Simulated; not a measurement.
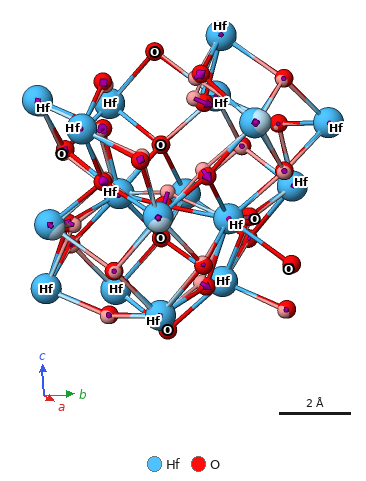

This is a relaxation of a defect cell of composition Hf31O63. The starting structure is drawn faded, the final one solid; purple arrows show the displacements, magnified 2 times.

The picture is a ball-and-stick view of the atoms within 5.0 Å of the atom that moves most (axes of the cell of the calculation (origin shifted)), seen slightly off an axis.

Computed with an electronic-structure code, DFT, PBEsol, PAW, plane waves. Set-up: plane-wave cutoff 420 eV; k-point mesh 1 × 1 × 1; mesh shifted by (0.25, 0.25, 0.25); collinear spin; atoms relaxed in a fixed cell; force threshold 0.03 eV/Å; at most 80 steps.

Q: Atoms of which element are displaced furthest, and by how much?

A: Oxygen: up to 0.41 Å, against 0.25 Å for hafnium.

Q: Describe the change and its energy.

A: An O atom moves most: 0.41 Å roughly along [1 −1 −3]. By element the largest moves are O 0.41 Å, Hf 0.25 Å. The cell stays as it was. Near-neighbour distances that change, for instance: Hf–O 2.234 → 2.060 Å, Hf–O 2.249 → 2.085 Å, Hf–O 2.214 → 2.055 Å, Hf–Hf 3.374 → 3.530 Å. Bond angles that change, for instance: Hf–O–Hf 105.1° → 114.1°, Hf–O–Hf 133.8° → 142.5°, Hf–O–Hf 109.9° → 118.1°. Over 9 geometry steps the energy falls by 5.936 eV per cell of the calculation. Largest force component: 2.9 eV/Å at the start, 0.017 eV/Å at the end.

The PBEsol relaxation behind this (94 atoms in its input) took 18 s on one NVIDIA GB200 GPU, with 8 threads of Arm Neoverse V2. Command: `dft run in.yaml --threads 8 --pin off --max-ram 118750MiB --runs-dir r --events-out ev --progress --plain --backend cuda --devices 0, --max-vram 170GiB`. The host was shared, and the program was a development build.
